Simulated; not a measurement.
## Molecular dynamics, with input and output: CH7FO2Si2 (part 1 of 6)

System: CH7FO2Si2.
Method: RKS PBE-D4/STO-3G.

It belongs to a series of runs on one base structure; here: dynamics from the start. Figures and captions count atoms from 1; the log counts them from 0 in places.

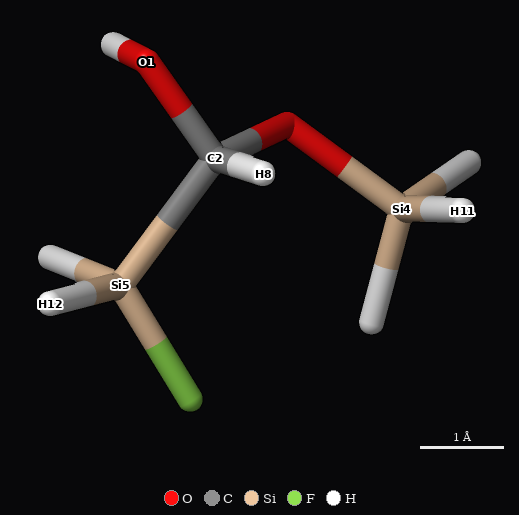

Fig. 1: The input geometry (stick view, seen at a tilt; atoms are numbered from 1 in the order of the input).

### Input
```yaml
crystal:
  periodic: [false, false, false]
  atoms:
    - { symbol: O, position_ang: [-0.918203, -0.459501, -2.063061] }
    - { symbol: C, position_ang: [-0.105138, -0.221602, -0.8557] }
    - { symbol: O, position_ang: [-0.674477, -1.087467, 0.204662] }
    - { symbol: Si, position_ang: [0.491736, -1.370181, 1.460333] }
    - { symbol: Si, position_ang: [-0.07872, 1.696619, -0.4317] }
    - { symbol: F, position_ang: [0.860449, 2.06778, 0.88444] }
    - { symbol: H, position_ang: [-1.869664, -0.268995, -1.689513] }
    - { symbol: H, position_ang: [0.929224, -0.552018, -1.166309] }
    - { symbol: H, position_ang: [-0.148274, -2.299335, 2.377795] }
    - { symbol: H, position_ang: [0.837939, -0.134509, 2.163736] }
    - { symbol: H, position_ang: [1.726266, -1.941847, 0.924118] }
    - { symbol: H, position_ang: [0.429429, 2.412729, -1.605517] }
    - { symbol: H, position_ang: [-1.459967, 2.123326, -0.188586] }
basis:
  gaussian: { orbitals: STO-3G }
hamiltonian:
  xc: pbe
  dispersion: d4
md:
  timestep: 0.5
  n_steps: 266
  ensemble: nve
  temperature: 700.0
  initial_velocities: maxwell_boltzmann
  seed: 18048
  masses: [{ species: H, mass: 2.014 }]
scf:
  lower_state_search: "off"
```

Machine: 1 thread of Intel Xeon (Granite Rapids), 64 GiB of memory available, shared host.

Launched with:
```bash
dft run input.yaml --threads 1 --pin off --max-ram 2048MiB --backend cpu --events-out ev --progress --plain --runs-dir out
```

### The program's output
```
Engine: dft, x86_64-unknown-linux-gnu
Functional definition: PBE
  parameter kappa = 0.804
  parameter beta = 0.06672455060314922
  exchange = pbe_x(kappa = kappa, mu = beta*pi^2/3)
  correlation = pbe_c(beta = beta)
these checks for a lower state are left out or cut short: stability, starts, cluster_reference, orbital_swaps, neighbouring_geometries, increment
640 factors; integrals over basis functions are off by at most 1.6e-5 eV
mean field evaluation 1: about -23404.3631 eV, gradient 3.4e1 eV
mean field evaluation 2: about -23397.9885 eV, gradient 5.9e1 eV
mean field evaluation 4: about -23408.1099 eV, gradient 2.6e0 eV
mean field evaluation 8: about -23408.0334 eV, gradient 5.2e-2 eV
mean field evaluation 16: about -23408.0334 eV, gradient 6.6e-6 eV
mean field -23408.03344374 eV, -860.2293625226 hartree, gradient 6.6e-6 eV, S^2 0.000000; 0 other end points of the search recorded, 0 dependent functions left out
the calculation of the forces begins
reference -23408.03346809 eV, -860.2293634174 hartree; 33, 33 occupied and 12, 12 virtual orbitals, 640 factors
md step     0: t =     0.00 fs  T =   700.0 K  F+E_penalty+E_count = -23408.33366394 eV  E_kin = 0.995302 eV  conserved = -23407.33836194 eV  (14 SCF iters)
these checks for a lower state are left out or cut short: stability, starts, cluster_reference, orbital_swaps, neighbouring_geometries, increment
640 factors; integrals over basis functions are off by at most 1.6e-5 eV
mean field -23408.02658838 eV, -860.2291105928 hartree, gradient 3.2e-6 eV, S^2 0.000000; 0 other end points of the search recorded, 0 dependent functions left out
the calculation of the forces begins
reference -23408.02661272 eV, -860.2291114873 hartree; 33, 33 occupied and 12, 12 virtual orbitals, 640 factors
md step     1: t =     0.50 fs  T =   695.0 K  F+E_penalty+E_count = -23408.32651753 eV  E_kin = 0.988179 eV  conserved = -23407.33833811 eV  (19 SCF iters, 3 dispersion substeps)
[... from here on the SCF iterations and repeated set-up lines of each step are left out, up to the last step ...]
md step     2: t =     1.00 fs  T =   680.5 K  F+E_penalty+E_count = -23408.30584115 eV  E_kin = 0.967598 eV  conserved = -23407.33824325 eV  (19 SCF iters, 3 dispersion substeps)
md step     3: t =     1.50 fs  T =   657.7 K  F+E_penalty+E_count = -23408.27318050 eV  E_kin = 0.935091 eV  conserved = -23407.33808998 eV  (19 SCF iters, 3 dispersion substeps)
md step     4: t =     2.00 fs  T =   628.1 K  F+E_penalty+E_count = -23408.23101226 eV  E_kin = 0.893117 eV  conserved = -23407.33789568 eV  (19 SCF iters, 3 dispersion substeps)
md step     5: t =     2.50 fs  T =   594.1 K  F+E_penalty+E_count = -23408.18245844 eV  E_kin = 0.844776 eV  conserved = -23407.33768261 eV  (19 SCF iters, 3 dispersion substeps)
md step     6: t =     3.00 fs  T =   558.0 K  F+E_penalty+E_count = -23408.13093406 eV  E_kin = 0.793461 eV  conserved = -23407.33747338 eV  (19 SCF iters, 3 dispersion substeps)
md step     7: t =     3.50 fs  T =   522.2 K  F+E_penalty+E_count = -23408.07978114 eV  E_kin = 0.742491 eV  conserved = -23407.33729018 eV  (19 SCF iters, 3 dispersion substeps)
md step     8: t =     4.00 fs  T =   488.6 K  F+E_penalty+E_count = -23408.03192704 eV  E_kin = 0.694777 eV  conserved = -23407.33714990 eV  (19 SCF iters, 3 dispersion substeps)
md step     9: t =     4.50 fs  T =   458.9 K  F+E_penalty+E_count = -23407.98961692 eV  E_kin = 0.652554 eV  conserved = -23407.33706319 eV  (20 SCF iters, 3 dispersion substeps)
md step    10: t =     5.00 fs  T =   434.1 K  F+E_penalty+E_count = -23407.95424618 eV  E_kin = 0.617214 eV  conserved = -23407.33703259 eV  (20 SCF iters, 3 dispersion substeps)
md step    11: t =     5.50 fs  T =   414.4 K  F+E_penalty+E_count = -23407.92631270 eV  E_kin = 0.589258 eV  conserved = -23407.33705465 eV  (20 SCF iters, 3 dispersion substeps)
md step    12: t =     6.00 fs  T =   399.7 K  F+E_penalty+E_count = -23407.90547896 eV  E_kin = 0.568360 eV  conserved = -23407.33711856 eV  (20 SCF iters, 3 dispersion substeps)
md step    13: t =     6.50 fs  T =   389.3 K  F+E_penalty+E_count = -23407.89073576 eV  E_kin = 0.553525 eV  conserved = -23407.33721081 eV  (20 SCF iters, 3 dispersion substeps)
md step    14: t =     7.00 fs  T =   382.1 K  F+E_penalty+E_count = -23407.88062760 eV  E_kin = 0.543314 eV  conserved = -23407.33731378 eV  (20 SCF iters, 3 dispersion substeps)
md step    15: t =     7.50 fs  T =   377.0 K  F+E_penalty+E_count = -23407.87351920 eV  E_kin = 0.536109 eV  conserved = -23407.33741069 eV  (20 SCF iters, 3 dispersion substeps)
md step    16: t =     8.00 fs  T =   373.0 K  F+E_penalty+E_count = -23407.86786013 eV  E_kin = 0.530372 eV  conserved = -23407.33748863 eV  (20 SCF iters, 3 dispersion substeps)
md step    17: t =     8.50 fs  T =   369.1 K  F+E_penalty+E_count = -23407.86241067 eV  E_kin = 0.524874 eV  conserved = -23407.33753620 eV  (20 SCF iters, 3 dispersion substeps)
md step    18: t =     9.00 fs  T =   364.9 K  F+E_penalty+E_count = -23407.85640930 eV  E_kin = 0.518861 eV  conserved = -23407.33754848 eV  (20 SCF iters, 3 dispersion substeps)
md step    19: t =     9.50 fs  T =   360.2 K  F+E_penalty+E_count = -23407.84964513 eV  E_kin = 0.512117 eV  conserved = -23407.33752792 eV  (20 SCF iters, 3 dispersion substeps)
md step    20: t =    10.00 fs  T =   355.1 K  F+E_penalty+E_count = -23407.84242328 eV  E_kin = 0.504940 eV  conserved = -23407.33748301 eV  (20 SCF iters, 3 dispersion substeps)
md step    21: t =    10.50 fs  T =   350.2 K  F+E_penalty+E_count = -23407.83543210 eV  E_kin = 0.498006 eV  conserved = -23407.33742653 eV  (20 SCF iters, 3 dispersion substeps)
md step    22: t =    11.00 fs  T =   346.1 K  F+E_penalty+E_count = -23407.82954243 eV  E_kin = 0.492170 eV  conserved = -23407.33737237 eV  (20 SCF iters, 3 dispersion substeps)
md step    23: t =    11.50 fs  T =   343.4 K  F+E_penalty+E_count = -23407.82559091 eV  E_kin = 0.488259 eV  conserved = -23407.33733166 eV  (20 SCF iters, 3 dispersion substeps)
md step    24: t =    12.00 fs  T =   342.4 K  F+E_penalty+E_count = -23407.82420428 eV  E_kin = 0.486894 eV  conserved = -23407.33731062 eV  (19 SCF iters, 3 dispersion substeps)
md step    25: t =    12.50 fs  T =   343.5 K  F+E_penalty+E_count = -23407.82570210 eV  E_kin = 0.488392 eV  conserved = -23407.33730996 eV  (19 SCF iters, 3 dispersion substeps)
md step    26: t =    13.00 fs  T =   346.6 K  F+E_penalty+E_count = -23407.83008382 eV  E_kin = 0.492758 eV  conserved = -23407.33732553 eV  (19 SCF iters, 3 dispersion substeps)
md step    27: t =    13.50 fs  T =   351.5 K  F+E_penalty+E_count = -23407.83707967 eV  E_kin = 0.499726 eV  conserved = -23407.33735348 eV  (19 SCF iters, 3 dispersion substeps)
md step    28: t =    14.00 fs  T =   357.9 K  F+E_penalty+E_count = -23407.84621762 eV  E_kin = 0.508828 eV  conserved = -23407.33738983 eV  (19 SCF iters, 3 dispersion substeps)
md step    29: t =    14.50 fs  T =   365.3 K  F+E_penalty+E_count = -23407.85688274 eV  E_kin = 0.519450 eV  conserved = -23407.33743315 eV  (19 SCF iters, 3 dispersion substeps)
md step    30: t =    15.00 fs  T =   373.4 K  F+E_penalty+E_count = -23407.86834943 eV  E_kin = 0.530867 eV  conserved = -23407.33748245 eV  (19 SCF iters, 3 dispersion substeps)
md step    31: t =    15.50 fs  T =   381.4 K  F+E_penalty+E_count = -23407.87980153 eV  E_kin = 0.542265 eV  conserved = -23407.33753673 eV  (19 SCF iters, 3 dispersion substeps)
md step    32: t =    16.00 fs  T =   388.8 K  F+E_penalty+E_count = -23407.89035598 eV  E_kin = 0.552763 eV  conserved = -23407.33759266 eV  (19 SCF iters, 3 dispersion substeps)
md step    33: t =    16.50 fs  T =   394.9 K  F+E_penalty+E_count = -23407.89911208 eV  E_kin = 0.561467 eV  conserved = -23407.33764492 eV  (19 SCF iters, 3 dispersion substeps)
md step    34: t =    17.00 fs  T =   399.2 K  F+E_penalty+E_count = -23407.90523084 eV  E_kin = 0.567543 eV  conserved = -23407.33768803 eV  (19 SCF iters, 3 dispersion substeps)
md step    35: t =    17.50 fs  T =   401.1 K  F+E_penalty+E_count = -23407.90803139 eV  E_kin = 0.570317 eV  conserved = -23407.33771486 eV  (20 SCF iters, 3 dispersion substeps)
md step    36: t =    18.00 fs  T =   400.4 K  F+E_penalty+E_count = -23407.90709419 eV  E_kin = 0.569374 eV  conserved = -23407.33772009 eV  (20 SCF iters, 3 dispersion substeps)
md step    37: t =    18.50 fs  T =   397.1 K  F+E_penalty+E_count = -23407.90234030 eV  E_kin = 0.564639 eV  conserved = -23407.33770125 eV  (20 SCF iters, 3 dispersion substeps)
md step    38: t =    19.00 fs  T =   391.3 K  F+E_penalty+E_count = -23407.89406832 eV  E_kin = 0.556409 eV  conserved = -23407.33765889 eV  (20 SCF iters, 3 dispersion substeps)
md step    39: t =    19.50 fs  T =   383.5 K  F+E_penalty+E_count = -23407.88293878 eV  E_kin = 0.545340 eV  conserved = -23407.33759851 eV  (20 SCF iters, 3 dispersion substeps)
md step    40: t =    20.00 fs  T =   374.4 K  F+E_penalty+E_count = -23407.86989835 eV  E_kin = 0.532371 eV  conserved = -23407.33752744 eV  (20 SCF iters, 3 dispersion substeps)
md step    41: t =    20.50 fs  T =   364.7 K  F+E_penalty+E_count = -23407.85606307 eV  E_kin = 0.518608 eV  conserved = -23407.33745478 eV  (20 SCF iters, 3 dispersion substeps)
md step    42: t =    21.00 fs  T =   355.3 K  F+E_penalty+E_count = -23407.84257869 eV  E_kin = 0.505189 eV  conserved = -23407.33738923 eV  (20 SCF iters, 3 dispersion substeps)
md step    43: t =    21.50 fs  T =   346.8 K  F+E_penalty+E_count = -23407.83048906 eV  E_kin = 0.493153 eV  conserved = -23407.33733644 eV  (20 SCF iters, 3 dispersion substeps)
md step    44: t =    22.00 fs  T =   339.9 K  F+E_penalty+E_count = -23407.82064471 eV  E_kin = 0.483346 eV  conserved = -23407.33729896 eV  (14 SCF iters, 3 dispersion substeps)
md step    45: t =    22.50 fs  T =   335.0 K  F+E_penalty+E_count = -23407.81366566 eV  E_kin = 0.476391 eV  conserved = -23407.33727507 eV  (14 SCF iters, 3 dispersion substeps)
md step    46: t =    23.00 fs  T =   332.5 K  F+E_penalty+E_count = -23407.80996044 eV  E_kin = 0.472700 eV  conserved = -23407.33726087 eV  (14 SCF iters, 3 dispersion substeps)
md step    47: t =    23.50 fs  T =   332.3 K  F+E_penalty+E_count = -23407.80977387 eV  E_kin = 0.472520 eV  conserved = -23407.33725407 eV  (14 SCF iters, 3 dispersion substeps)
md step    48: t =    24.00 fs  T =   334.7 K  F+E_penalty+E_count = -23407.81321942 eV  E_kin = 0.475964 eV  conserved = -23407.33725591 eV  (14 SCF iters, 3 dispersion substeps)
md step    49: t =    24.50 fs  T =   339.7 K  F+E_penalty+E_count = -23407.82025941 eV  E_kin = 0.482987 eV  conserved = -23407.33727215 eV  (14 SCF iters, 3 dispersion substeps)
md step    50: t =    25.00 fs  T =   346.9 K  F+E_penalty+E_count = -23407.83061828 eV  E_kin = 0.493308 eV  conserved = -23407.33731028 eV  (14 SCF iters, 3 dispersion substeps)
md step    51: t =    25.50 fs  T =   356.1 K  F+E_penalty+E_count = -23407.84366139 eV  E_kin = 0.506284 eV  conserved = -23407.33737706 eV  (20 SCF iters, 3 dispersion substeps)
md step    52: t =    26.00 fs  T =   366.3 K  F+E_penalty+E_count = -23407.85830081 eV  E_kin = 0.520826 eV  conserved = -23407.33747460 eV  (20 SCF iters, 3 dispersion substeps)
md step    53: t =    26.50 fs  T =   376.6 K  F+E_penalty+E_count = -23407.87299334 eV  E_kin = 0.535402 eV  conserved = -23407.33759143 eV  (20 SCF iters, 3 dispersion substeps)
md step    54: t =    27.00 fs  T =   385.5 K  F+E_penalty+E_count = -23407.88589265 eV  E_kin = 0.548182 eV  conserved = -23407.33771071 eV  (20 SCF iters, 3 dispersion substeps)
md step    55: t =    27.50 fs  T =   392.0 K  F+E_penalty+E_count = -23407.89511705 eV  E_kin = 0.557306 eV  conserved = -23407.33781106 eV  (20 SCF iters, 3 dispersion substeps)
md step    56: t =    28.00 fs  T =   394.7 K  F+E_penalty+E_count = -23407.89908254 eV  E_kin = 0.561209 eV  conserved = -23407.33787369 eV  (20 SCF iters, 3 dispersion substeps)
md step    57: t =    28.50 fs  T =   393.1 K  F+E_penalty+E_count = -23407.89680470 eV  E_kin = 0.558919 eV  conserved = -23407.33788534 eV  (20 SCF iters, 3 dispersion substeps)
md step    58: t =    29.00 fs  T =   387.0 K  F+E_penalty+E_count = -23407.88810058 eV  E_kin = 0.550259 eV  conserved = -23407.33784169 eV  (20 SCF iters, 3 dispersion substeps)
md step    59: t =    29.50 fs  T =   376.9 K  F+E_penalty+E_count = -23407.87364930 eV  E_kin = 0.535900 eV  conserved = -23407.33774966 eV  (19 SCF iters, 3 dispersion substeps)
md step    60: t =    30.00 fs  T =   363.8 K  F+E_penalty+E_count = -23407.85490230 eV  E_kin = 0.517282 eV  conserved = -23407.33762039 eV  (19 SCF iters, 3 dispersion substeps)
md step    61: t =    30.50 fs  T =   349.1 K  F+E_penalty+E_count = -23407.83388946 eV  E_kin = 0.496416 eV  conserved = -23407.33747332 eV  (19 SCF iters, 3 dispersion substeps)
md step    62: t =    31.00 fs  T =   334.5 K  F+E_penalty+E_count = -23407.81293706 eV  E_kin = 0.475610 eV  conserved = -23407.33732722 eV  (19 SCF iters, 3 dispersion substeps)
md step    63: t =    31.50 fs  T =   321.5 K  F+E_penalty+E_count = -23407.79436170 eV  E_kin = 0.457161 eV  conserved = -23407.33720054 eV  (19 SCF iters, 3 dispersion substeps)
md step    64: t =    32.00 fs  T =   311.6 K  F+E_penalty+E_count = -23407.78016845 eV  E_kin = 0.443059 eV  conserved = -23407.33710923 eV  (19 SCF iters, 3 dispersion substeps)
md step    65: t =    32.50 fs  T =   305.7 K  F+E_penalty+E_count = -23407.77179255 eV  E_kin = 0.434726 eV  conserved = -23407.33706628 eV  (19 SCF iters, 3 dispersion substeps)
md step    66: t =    33.00 fs  T =   304.4 K  F+E_penalty+E_count = -23407.76990911 eV  E_kin = 0.432832 eV  conserved = -23407.33707721 eV  (19 SCF iters, 3 dispersion substeps)
md step    67: t =    33.50 fs  T =   307.5 K  F+E_penalty+E_count = -23407.77434402 eV  E_kin = 0.437202 eV  conserved = -23407.33714186 eV  (19 SCF iters, 3 dispersion substeps)
md step    68: t =    34.00 fs  T =   314.3 K  F+E_penalty+E_count = -23407.78408700 eV  E_kin = 0.446837 eV  conserved = -23407.33725005 eV  (19 SCF iters, 3 dispersion substeps)
md step    69: t =    34.50 fs  T =   323.5 K  F+E_penalty+E_count = -23407.79742575 eV  E_kin = 0.460037 eV  conserved = -23407.33738870 eV  (19 SCF iters, 3 dispersion substeps)
md step    70: t =    35.00 fs  T =   333.8 K  F+E_penalty+E_count = -23407.81216890 eV  E_kin = 0.474630 eV  conserved = -23407.33753892 eV  (19 SCF iters, 3 dispersion substeps)
md step    71: t =    35.50 fs  T =   343.4 K  F+E_penalty+E_count = -23407.82594967 eV  E_kin = 0.488271 eV  conserved = -23407.33767861 eV  (20 SCF iters, 3 dispersion substeps)
md step    72: t =    36.00 fs  T =   350.8 K  F+E_penalty+E_count = -23407.83657319 eV  E_kin = 0.498787 eV  conserved = -23407.33778617 eV  (20 SCF iters, 3 dispersion substeps)
md step    73: t =    36.50 fs  T =   354.8 K  F+E_penalty+E_count = -23407.84236199 eV  E_kin = 0.504520 eV  conserved = -23407.33784223 eV  (20 SCF iters, 3 dispersion substeps)
md step    74: t =    37.00 fs  T =   354.9 K  F+E_penalty+E_count = -23407.84245587 eV  E_kin = 0.504621 eV  conserved = -23407.33783440 eV  (20 SCF iters, 3 dispersion substeps)
md step    75: t =    37.50 fs  T =   351.1 K  F+E_penalty+E_count = -23407.83700562 eV  E_kin = 0.499247 eV  conserved = -23407.33775898 eV  (20 SCF iters, 3 dispersion substeps)
md step    76: t =    38.00 fs  T =   344.3 K  F+E_penalty+E_count = -23407.82721482 eV  E_kin = 0.489589 eV  conserved = -23407.33762598 eV  (20 SCF iters, 3 dispersion substeps)
md step    77: t =    38.50 fs  T =   336.0 K  F+E_penalty+E_count = -23407.81518288 eV  E_kin = 0.477725 eV  conserved = -23407.33745821 eV  (20 SCF iters, 3 dispersion substeps)
md step    78: t =    39.00 fs  T =   327.9 K  F+E_penalty+E_count = -23407.80354883 eV  E_kin = 0.466261 eV  conserved = -23407.33728741 eV  (20 SCF iters, 3 dispersion substeps)
md step    79: t =    39.50 fs  T =   322.0 K  F+E_penalty+E_count = -23407.79498638 eV  E_kin = 0.457837 eV  conserved = -23407.33714983 eV  (13 SCF iters, 3 dispersion substeps)
md step    80: t =    40.00 fs  T =   319.7 K  F+E_penalty+E_count = -23407.79164860 eV  E_kin = 0.454573 eV  conserved = -23407.33707569 eV  (13 SCF iters, 3 dispersion substeps)
md step    81: t =    40.50 fs  T =   321.9 K  F+E_penalty+E_count = -23407.79470685 eV  E_kin = 0.457627 eV  conserved = -23407.33707956 eV  (20 SCF iters, 3 dispersion substeps)
md step    82: t =    41.00 fs  T =   328.4 K  F+E_penalty+E_count = -23407.80411756 eV  E_kin = 0.466959 eV  conserved = -23407.33715870 eV  (20 SCF iters, 3 dispersion substeps)
md step    83: t =    41.50 fs  T =   338.6 K  F+E_penalty+E_count = -23407.81867283 eV  E_kin = 0.481381 eV  conserved = -23407.33729195 eV  (20 SCF iters, 3 dispersion substeps)
md step    84: t =    42.00 fs  T =   350.9 K  F+E_penalty+E_count = -23407.83631710 eV  E_kin = 0.498868 eV  conserved = -23407.33744871 eV  (19 SCF iters, 3 dispersion substeps)
md step    85: t =    42.50 fs  T =   363.6 K  F+E_penalty+E_count = -23407.85461432 eV  E_kin = 0.517016 eV  conserved = -23407.33759805 eV  (19 SCF iters, 3 dispersion substeps)
md step    86: t =    43.00 fs  T =   375.2 K  F+E_penalty+E_count = -23407.87122634 eV  E_kin = 0.533511 eV  conserved = -23407.33771520 eV  (19 SCF iters, 3 dispersion substeps)
md step    87: t =    43.50 fs  T =   384.4 K  F+E_penalty+E_count = -23407.88429129 eV  E_kin = 0.546502 eV  conserved = -23407.33778903 eV  (19 SCF iters, 3 dispersion substeps)
md step    88: t =    44.00 fs  T =   390.2 K  F+E_penalty+E_count = -23407.89262884 eV  E_kin = 0.554813 eV  conserved = -23407.33781600 eV  (19 SCF iters, 3 dispersion substeps)
```

The PBE-D4/STO-3G dynamics run behind this (13 atoms in its input) took 5.9 min of wall time on one thread of Intel Xeon 6975P-C (Granite Rapids). The machine was shared with other jobs. The program was a development build.
